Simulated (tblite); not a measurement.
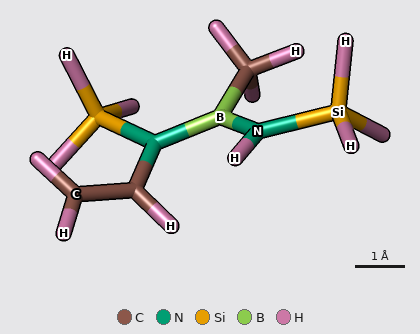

Fig. 1: The structure as given in the input (stick view, seen at a tilt).

**Run report: C3H13BN2Si2, frequency calculation**

- system: C3H13BN2Si2, SMILES C=CN([SiH3])B(C)N[SiH3]
- method: GFN2-xTB harmonic vibrations, gas phase (tblite 0.8.0)

It belongs to a series of runs on one base structure; here: H on B replaced by NHSiH3.

**Input file**
```
{"job": {"kind": "ir", "xc": "GFN2-xTB", "basis": "xTB"}, "charge": 0, "multiplicity": 1}
C     -2.366657    -1.643268     1.015520
C     -1.312928    -1.353903     0.266694
N     -0.945627    -0.083140    -0.181299
Si    -2.226142     1.025497    -0.613435
B      0.450859     0.268195    -0.198575
C      0.928431     1.629210    -0.858304
N      1.400755    -0.586401     0.408492
Si     3.130764    -0.499379     0.474377
H     -3.032968    -0.881628     1.381034
H     -2.588468    -2.659428     1.289017
H     -0.655630    -2.153328    -0.062852
H     -1.815688     1.798574    -1.783931
H     -3.384860     0.202422    -0.959114
H     -2.529042     1.926979     0.507235
H      1.997220     1.787116    -0.737487
H      0.712939     1.652629    -1.925035
H      0.418629     2.483803    -0.416935
H      1.015585    -1.389988     0.882502
H      3.543169    -1.739642     1.138188
H      3.685997    -0.432460    -0.880640
H      3.564742     0.665082     1.254077
```

The first line tells a small driver script what to run in tblite; the rest is the geometry in Å.

Machine: 1 CPU thread, shared host.

Command:
```bash
OMP_NUM_THREADS=1 python <driver script> task.json out
```

**What the program printed**
```
mode    cm-1     km/mol
  1      36.9      0.54
  2      65.7      0.18
  3      88.1      0.33
  4     102.0      1.17
  5     111.6      0.53
  6     148.3      1.42
  7     176.4      0.23
  8     215.0      1.97
  9     255.0      1.94
 10     269.3      2.21
 11     319.8      1.13
 12     350.4      0.73
 13     425.9      0.63
 14     497.5     12.29
 15     550.1     92.00
 16     575.4     43.79
 17     588.4    135.93
 18     609.0     14.06
 19     614.2      6.06
 20     646.3     66.57
 21     671.5      6.51
 22     770.1    156.76
 23     772.5     78.98
 24     777.8    196.79
 25     794.3    256.07
 26     798.9    244.59
 27     815.1    802.32
 28     820.7     99.61
 29     838.2     52.48
 30     865.5     88.65
 31     895.0     35.14
 32     964.0     50.02
 33     988.8     12.26
 34    1017.3     39.38
 35    1185.9     46.59
 36    1205.4    146.16
 37    1274.3    221.57
 38    1313.5     52.91
 39    1335.5   1002.00
 40    1391.5     37.21
 41    1403.0     33.83
 42    1500.9      1.24
 43    1501.6      1.38
 44    1690.3    133.73
 45    2195.7    291.06
 46    2216.6    452.10
 47    2229.8    389.76
 48    2239.3    122.30
 49    2259.4    380.66
 50    2272.0    210.07
 51    2996.1     52.36
 52    3011.2     41.71
 53    3020.9     44.70
 54    3039.2     34.39
 55    3110.7     16.17
 56    3140.1     54.59
 57    3442.4      3.48
```

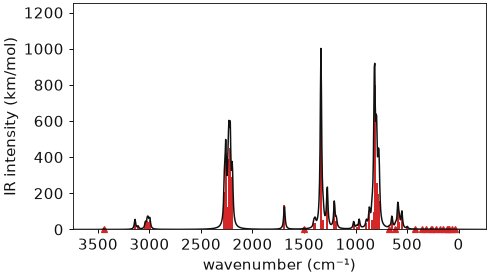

Fig. 2: Harmonic infrared spectrum, unscaled: sticks (degenerate modes added up, dark ones marked on the axis) with a Lorentzian envelope of 16 cm⁻¹ full width, scaled to the tallest stick. 57 modes from 37 to 3442 cm⁻¹, none imaginary. The strongest line is at 1336 cm⁻¹ (1002 km/mol).

**Key numbers**

```tsv
quantity	value
outcome	converged
total energy	−644.2101 eV
zero-point energy	96.3680 kcal/mol
wall time	1.8 s
peak memory	0.18 GiB
```

Hardware: one thread of Arm Neoverse N1. The machine was shared with other jobs.
